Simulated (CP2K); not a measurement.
# Near-edge X-ray absorption of fluorosilane by TDDFT

Where do the core excitations of fluorosilane lie (Si L₂,₃ and F K edges), and which settings decide that?

Method: linear-response TDDFT with core-valence separation, all-electron GAPW, in CP2K 2026.2.

### Step 1. Starting point

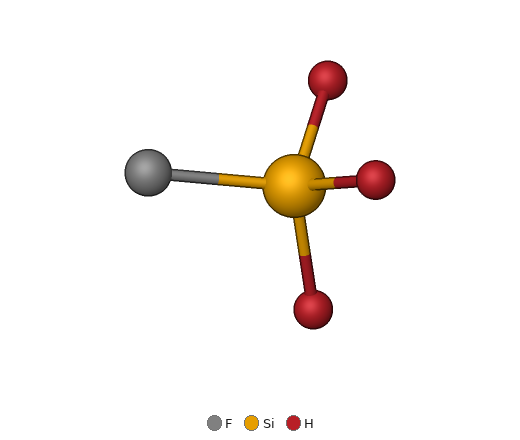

The starting structure, seen tilted (fluorine grey, silicon orange, hydrogen red).

Bond lengths: F1–Si2 1.603 Å, Si2–H3 1.485 Å, Si2–H4 1.485 Å, Si2–H5 1.485 Å. Angles: F1–Si2–H3 109.2°, F1–Si2–H4 109.2°, F1–Si2–H5 109.2°, H3–Si2–H4 109.7°, H3–Si2–H5 109.7°, H4–Si2–H5 109.7°.

### Step 2. Geometry

The start structure is a rough guess, built from the bonding pattern.

File run.inp:

```
&GLOBAL
  PROJECT mol
  RUN_TYPE GEO_OPT
  PRINT_LEVEL LOW
  PREFERRED_DIAG_LIBRARY SCALAPACK
&END GLOBAL
&MOTION
  &GEO_OPT
    OPTIMIZER BFGS
    MAX_ITER 60
    MAX_FORCE 6.0E-4
    MAX_DR 6.0E-3
    RMS_DR 3.0E-3
  &END GEO_OPT
&END MOTION
&FORCE_EVAL
  &DFT
    BASIS_SET_FILE_NAME BASIS_MOLOPT_UZH
    POTENTIAL_FILE_NAME POTENTIAL_UZH
    CHARGE 0
    &MGRID
      CUTOFF 320
      REL_CUTOFF 40
    &END MGRID
    &SCF
      EPS_SCF 1.0E-6
      MAX_SCF 60
    &END SCF
    &XC
      &XC_FUNCTIONAL PBE
      &END XC_FUNCTIONAL
    &END XC
  &END DFT
  &SUBSYS
    &CELL
      ABC 10 10 10
      PERIODIC XYZ
    &END CELL
    &TOPOLOGY
      &CENTER_COORDINATES
      &END CENTER_COORDINATES
    &END TOPOLOGY
    &COORD
      F     1.557500   -0.034800   -0.237000
      Si   -0.026900    0.000600    0.004100
      H    -0.518300    1.390100   -0.177900
      H    -0.321700   -0.458100    1.385400
      H    -0.690600   -0.897800   -0.974500
    &END COORD
    &KIND F
      BASIS_SET TZV2P-MOLOPT-PBE-GTH-q7
      POTENTIAL GTH-PBE-q7
    &END KIND
    &KIND Si
      BASIS_SET TZV2P-MOLOPT-PBE-GTH-q4
      POTENTIAL GTH-PBE-q4
    &END KIND
    &KIND H
      BASIS_SET TZV2P-MOLOPT-PBE-GTH-q1
      POTENTIAL GTH-PBE-q1
    &END KIND
  &END SUBSYS
&END FORCE_EVAL
```

Command:

```sh
$ OMP_NUM_THREADS=2 cp2k.psmp -i run.inp -o run.out
```

Numbers of over 12 decimals in the logs are rounded to 6 here.

The log of the run:

```text
 [... set-up and first SCF ...]
    13 DIIS/Diag.  0.15E-06    0.5     0.00000025       -29.9858709939 -1.23E-11
  *** SCF run converged in    13 steps ***
  Electronic density on regular grids:        -13.9999976184        0.0000023816
  Core density on regular grids:               13.9999999989       -0.0000000011
  Total charge density on r-space grids:        0.0000023806
  Total charge density g-space grids:           0.0000023806
  Overlap energy of the core charge distribution:               3.34365e-08
[...]
Total charge density on r-space grids:        0.0000039691
  Total charge density g-space grids:           0.0000039691
  Overlap energy of the core charge distribution:               3.16309e-08
  Self energy of the core charge distribution:                -78.830586
  Core Hamiltonian energy:                                     21.844945
  Hartree energy:                                              33.942498
  Exchange-correlation energy:                                 -6.943179
  Total energy:                                               -29.986322
 ENERGY| Total FORCE_EVAL ( QS ) energy [hartree]            -29.986322
```

Wall time 46 s (2 threads of Arm Neoverse V1, shared host); peak memory 0.59 GiB.

The optimisation converged. Bond lengths (Å): F1–Si2 1.610, Si–H 1.486.

### Step 3. Si L₂,₃ edge, PBEh(45%), aug-pc-2

One atom of each bonding pattern is excited: Si2 (bonded to F and 3 H).

File run.inp:

```
&GLOBAL
  PROJECT mol
  RUN_TYPE ENERGY
  PRINT_LEVEL LOW
  PREFERRED_DIAG_LIBRARY SCALAPACK
&END GLOBAL
&FORCE_EVAL
  &DFT
    BASIS_SET_FILE_NAME EMSL_BASIS_SETS
    POTENTIAL_FILE_NAME POTENTIAL
    AUTO_BASIS RI_XAS MEDIUM
    CHARGE 0
    &MGRID
      CUTOFF 300
      REL_CUTOFF 50
      NGRIDS 5
    &END MGRID
    &QS
      METHOD GAPW
    &END QS
    &POISSON
      PERIODIC NONE
      PSOLVER WAVELET
    &END POISSON
    &SCF
      SCF_GUESS ATOMIC
      EPS_SCF 1.0E-07
      MAX_SCF 60
    &END SCF
    &RELATIVISTIC
      METHOD ZORA
      ZORA_TYPE MP
      TRANSFORMATION ATOM
    &END RELATIVISTIC
    &XC
      &XC_FUNCTIONAL
        &HYB_GGA_XC_PBEH
          _BETA 0.45
        &END HYB_GGA_XC_PBEH
      &END XC_FUNCTIONAL
      &HF
        FRACTION 0.45
        &MEMORY
          MAX_MEMORY 3600
        &END MEMORY
      &END HF
    &END XC
    &XAS_TDP
      &DONOR_STATES
        DEFINE_EXCITED BY_INDEX
        ATOM_LIST 2
        STATE_TYPES 2p
        N_SEARCH 6
        LOCALIZE
      &END DONOR_STATES
      TAMM_DANCOFF T
      N_EXCITED 16
      EXCITATIONS RCS_SINGLET
      EXCITATIONS RCS_TRIPLET
      SOC
      GRID Si 150 200
      &KERNEL
        RI_REGION 3
        &XC_FUNCTIONAL
          &HYB_GGA_XC_PBEH
            _BETA 0.45
          &END HYB_GGA_XC_PBEH
        &END XC_FUNCTIONAL
        &EXACT_EXCHANGE
          FRACTION 0.45
        &END EXACT_EXCHANGE
      &END KERNEL
    &END XAS_TDP
    &LOCALIZE
    &END LOCALIZE
  &END DFT
  &SUBSYS
    &CELL
      ABC 11 11 11
      PERIODIC NONE
    &END CELL
    &TOPOLOGY
      &CENTER_COORDINATES
      &END CENTER_COORDINATES
    &END TOPOLOGY
    &COORD
      F     1.545869   -0.032959   -0.251552
      Si   -0.042648    0.001038    0.007274
      H    -0.512795    1.399246   -0.175284
      H    -0.299915   -0.461863    1.396172
      H    -0.690511   -0.905463   -0.976610
    &END COORD
    &KIND F
      BASIS_SET aug-pc-2
      POTENTIAL ALL
    &END KIND
    &KIND Si
      BASIS_SET aug-pc-2
      POTENTIAL ALL
    &END KIND
    &KIND H
      BASIS_SET aug-pc-2
      POTENTIAL ALL
    &END KIND
  &END SUBSYS
&END FORCE_EVAL
```

The log of the run:

```text
[banner, memory and clock lines left out]
 [... set-up lines ...]
 [... banner ...]
 TOTAL NUMBERS AND MAXIMUM NUMBERS
  Total number of            - Atomic kinds:                                   3
                             - Atoms:                                          5
                             - Shell sets:                                    53
                             - Shells:                                        57
                             - Primitive Cartesian functions:                 89
                             - Cartesian basis functions:                    189
                             - Spherical basis functions:                    165
  Maximum angular momentum of the orbital basis functions:                     3
 SCF PARAMETERS         Density guess:                                    ATOMIC
                        max_scf:                                              60
                        max_scf_history:                                       0
                        max_diis:                                              4
                        eps_scf:                                        1.00E-07
                        eps_scf_history:                                0.00E+00
                        eps_diis:                                       1.00E-01
                        eps_eigval:                                     1.00E-05
                        level_shift [a.u.]:                             0.000000
                        Mixing method:                           DIRECT_P_MIXING
                        No outer SCF
 Extrapolation method: initial_guess
 Number of electrons:                                                         26
 Number of occupied orbitals:                                                 13
 Number of molecular orbitals:                                                13
 Number of orbital functions:                                                165
 Number of independent orbital functions:                                    165
 SCF WAVEFUNCTION OPTIMIZATION
  Step     Update method      Time    Convergence         Total energy    Change
     1 P_Mix/Diag. 0.40E+00   12.3     0.34219686      -392.0151649224 -3.92E+02
     2 P_Mix/Diag. 0.40E+00    1.7     0.20972110      -391.9847782385  3.04E-02
     3 P_Mix/Diag. 0.40E+00    1.7     0.13630923      -391.9877519257 -2.97E-03
     4 P_Mix/Diag. 0.40E+00    1.8     0.08976022      -391.9979354303 -1.02E-02
     5 DIIS/Diag.  0.45E-02    1.7     0.06849252      -392.0072127536 -9.28E-03
     6 DIIS/Diag.  0.19E-02    1.7     0.00322998      -392.0259764799 -1.88E-02
     7 DIIS/Diag.  0.59E-02    1.7     0.00550797      -392.0259571248  1.94E-05
     8 DIIS/Diag.  0.27E-03    1.7     0.00022876      -392.0259795534 -2.24E-05
     9 DIIS/Diag.  0.14E-03    1.8     0.00015423      -392.0259795522  1.20E-09
    10 DIIS/Diag.  0.12E-04    2.0     0.00001239      -392.0259795950 -4.28E-08
    11 DIIS/Diag.  0.76E-05    2.4     0.00000164      -392.0259795950 -7.30E-11
    12 DIIS/Diag.  0.38E-05    1.7     0.00000066      -392.0259795951 -6.93E-12
    13 DIIS/Diag.  0.42E-06    1.7     0.00000055      -392.0259795951 -4.04E-12
    14 DIIS/Diag.  0.51E-07    1.7     0.00000003      -392.0259795951 -6.25E-13
  *** SCF run converged in    14 steps ***
  Electronic density on regular grids:        -17.7732102986        8.2267897014
  Core density on regular grids:               26.0000000000       -0.0000000000
  Hard and soft densities (Lebedev):         -127.7971514550     -119.5703628799
  Total Rho_soft + Rho1_hard - Rho1_soft      -25.9999988738
  Total charge density (r-space):               0.0000011262
  Total Rho_soft + Rho0_soft (g-space):         0.0000011331
  Overlap energy of the core charge distribution:               1.17018e-07
  Self energy of the core charge distribution:               -234.455219
  Core Hamiltonian energy:                                   -166.057004
  Hartree energy:                                              56.155604
  Exchange-correlation energy:                                 -5.980365
  Hartree-Fock Exchange energy:                               -14.194515
  GAPW| Exc from hard and soft atomic rho1:                   -12.200783
  GAPW| local Eh = 1 center integrals:                        -15.293697
  Total energy:                                              -392.025980
  !===========================================================================!
  !                              XAS TDP                                      !
  !    Starting TDDFPT driven X-rays absorption spectroscopy calculations     !
  !===========================================================================!
  # Create and initialize the XAS_TDP environment
 LOCALIZE| The spread relative to a set of orbitals is computed
 LOCALIZE| Orbitals to be localized: Those with index between          1 and        6
 LOCALIZE| Spread defined by the Berry phase operator
 LOCALIZE| Optimal unitary transformation generated by Jacobi algorithm
  XAS_TDP| Reference calculation: Restricted Closed-Shell Kohn-Sham
  XAS_TDP| Tamm-Dancoff Approximation (TDA): On
  XAS_TDP| Transition Dipole Representation: VELOCITY
  XAS_TDP| EPS_PGF_XAS: 1.0E-05 (= EPS_PGF_ORB)
  XAS_TDP| EPS_FILTER: 1.0E-10
  XAS_TDP| Radial Grid(s) Info: Kind,  na,  nr
                                  Si, 150, 200
  XAS_TDP| RI Region's Radius:  3.00 Ang
  XAS_TDP| XC Kernel Functional(s) used for the kernel:
 [... set-up lines ...]
  XAS_TDP| Exact Exchange Kernel: Yes
  EXACT_EXCHANGE| Scale: 0.450
  EXACT_EXCHANGE| Potential : Coulomb
  EXACT_EXCHANGE| EPS_SCREENING: 1.0E-08
  XAS_TDP| Overlap matrix occupation:  1.00
  # Localizing core orbitals for better identification
    Spread Functional     sum_in -w_i ln(|z_in|^2)    sum_in w_i(1-|z_in|^2)
                          sum_in w_i(1-|z_in|^2)/n
    Initial Spread (Berry) :                 1.5298504131        1.5202475334
                                             0.2533745889
    Localization by iterative Jacobi rotation
    Localization  for spin   1 converged in   6368 iterations
    Spread Functional     sum_in -w_i ln(|z_in|^2)    sum_in w_i(1-|z_in|^2)
                          sum_in w_i(1-|z_in|^2)/n
    Total Spread (Berry) :                   1.2294899854        1.2241984086
                                             0.2040330681
  # Diagonalize localized MOs wrt the KS matrix in the subspace of each excited
    atom for better donor state identification.
  # Assign the relevant subset of the    6  lowest energy MOs to excited atoms
                    Associated    Associated        Distance to   MO spread (Ang^2)
  Spin  MO index    atom index     atom kind    MO center (Ang)   -w_i ln(|z_ij|^2)
     1         1             2            Si          3.179E-06           4.703E-03
     1         3             2            Si          1.238E-03           1.074E-01
     1         4             2            Si          6.858E-04           1.018E-01
     1         5             2            Si          2.229E-04           1.014E-01
     1         6             2            Si          2.227E-04           1.014E-01
  # Integrating the xc kernel on the atomic grids ...
      Excited atom, natoms in RI_REGION:
                 2                    5
  # Computing the RI 3-center Coulomb integrals ...
  # Computing the RI 3-center Exchange integrals for batch    1(/   1) of 1 atoms of kind: Si
  # Start of calculations for donor state of type 2p for atom   2 of kind Si
    The following localized MO(s) have been associated with the donor state(s)
    based on the overlap with the components of a minimal STO basis:
                                             Spin   MO index     overlap(sum)
                                                1          4          1.42445
                                                1          5          1.36888
                                                1          6          1.15843
    The next best overlap for spin 1 is 0.00199 for MO with index    3
    Mulliken population analysis retricted to the associated MO(s) yields:
                                                  Spin  MO index     charge
                                                     1         4      1.000
                                                     1         5      1.001
                                                     1         6      1.001
    Calculations done:
    First singlet XAS excitation energy (eV):                100.876373
    First triplet XAS excitation energy (eV):                100.606479
    First SOC XAS excitation energy (eV):                    100.444018
  !===========================================================================!
  !     End of TDDFPT driven X-rays absorption spectroscopy calculations      !
  !===========================================================================!
 ENERGY| Total FORCE_EVAL ( QS ) energy [hartree]           -392.025980
```

Run time: 2.2 min. Hardware: 2 threads; peak memory 1.7 GiB.

165 basis functions. The leading line of an atom is its first one with 35 % of the strongest within 2.5 eV of its lowest line over the strength cut. The first lines with a strength over 0.0003, states within 0.01 eV together:

```
                     atom  energy (eV)  states  strength, one atom
Si2 (bonded to F and 3 H)       100.44       3              0.0003
                                100.60       2              0.0055
                                100.76       1              0.0018
                                101.15       2              0.0059
                                101.39       1              0.0051
                                102.31       1              0.0006
                                102.37       2              0.0018
```

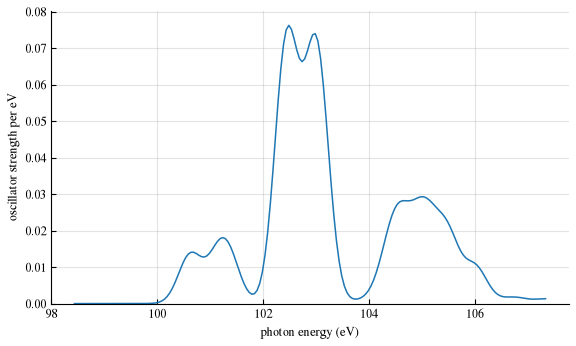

The Si L₂,₃ spectrum of all atoms, Gaussian full width 0.5 eV.

### Step 4. GW2X correction, Si L₂,₃ edge

Changed: GW2X switched on. The orbitals of the earlier run with this functional and basis are copied in, so most of the SCF is skipped.

run.inp, as its differences from that of step 3:

```diff
@@ -25,3 +25,3 @@
     &SCF
-      SCF_GUESS ATOMIC
+      SCF_GUESS RESTART
       EPS_SCF 1.0E-07
@@ -72,2 +72,4 @@
       &END KERNEL
+      &GW2X
+      &END GW2X
     &END XAS_TDP
```

The log of the run:

```text
 [... SCF ...]
 Total energy:                                              -392.025980
 [...]
  # Start of calculations for donor state of type 2p for atom   2 of kind Si
    The following localized MO(s) have been associated with the donor state(s)
    based on the overlap with the components of a minimal STO basis:
                                             Spin   MO index     overlap(sum)
                                                1          4          1.42445
                                                1          5          1.36888
                                                1          6          1.15843
    The next best overlap for spin 1 is 0.00199 for MO with index    3
    Mulliken population analysis retricted to the associated MO(s) yields:
                                                  Spin  MO index     charge
                                                     1         4      1.000
                                                     1         5      1.001
                                                     1         6      1.001
    - GW2X correction for donor MO with spin  1 and MO index    4:
                             iteration                convergence (eV)
                                     1                        6.480710
                                     2                        0.224838
                                     3                        0.411578
                                     4                        0.103550
[...]
Final GW2X shift for this donor MO (eV):   3.332869
    - GW2X correction for donor MO with spin  1 and MO index    5:
                             iteration                convergence (eV)
[...]
Final GW2X shift for this donor MO (eV):   3.324445
    - GW2X correction for donor MO with spin  1 and MO index    6:
                             iteration                convergence (eV)
[...]
2                        0.284820
                                     3                       -0.001910
      Final GW2X shift for this donor MO (eV):   3.324512
    Calculations done:
    First singlet XAS excitation energy (eV):                104.200885
    First triplet XAS excitation energy (eV):                103.939306
    First SOC XAS excitation energy (eV):                    103.774719
    Ionization potentials for XPS (GW2X + SOC):              108.732051
                                                             108.144783
                                                             108.102565
  !===========================================================================!
  !     End of TDDFPT driven X-rays absorption spectroscopy calculations      !
  !===========================================================================!
 ENERGY| Total FORCE_EVAL ( QS ) energy [hartree]           -391.193683
```

It took 2 min on 2 threads; peak memory 1.8 GiB; 65 s of CPU time.

The closing ENERGY line (-391.194 Ha) differs from the SCF total energy (-392.026 Ha); it is printed after the GW2X step and isn't used here.

The lowest line over the strength cut lies at 103.93 eV, against 100.44 eV (PBEh(45%), aug-pc-2).

Core ionisation energies at this level: Si2 108.10/108.14/108.73 eV; the 2p½ level lies 0.61 eV above the 2p3/2 pair.

(Part 1 of 2 ends here.)

[Banner, clock and machine lines of the logs are left out without a mark of their own.]

[Logs are printed without paths, hosts, clocks, repeated set-up lines and the standing remarks that a program may print on its own settings, such as how far it seeks lower states.]

[Hosts, paths, dates, database ids (printed as entryN), source tags and the programs' standing remarks are cut or masked in the printed files.]
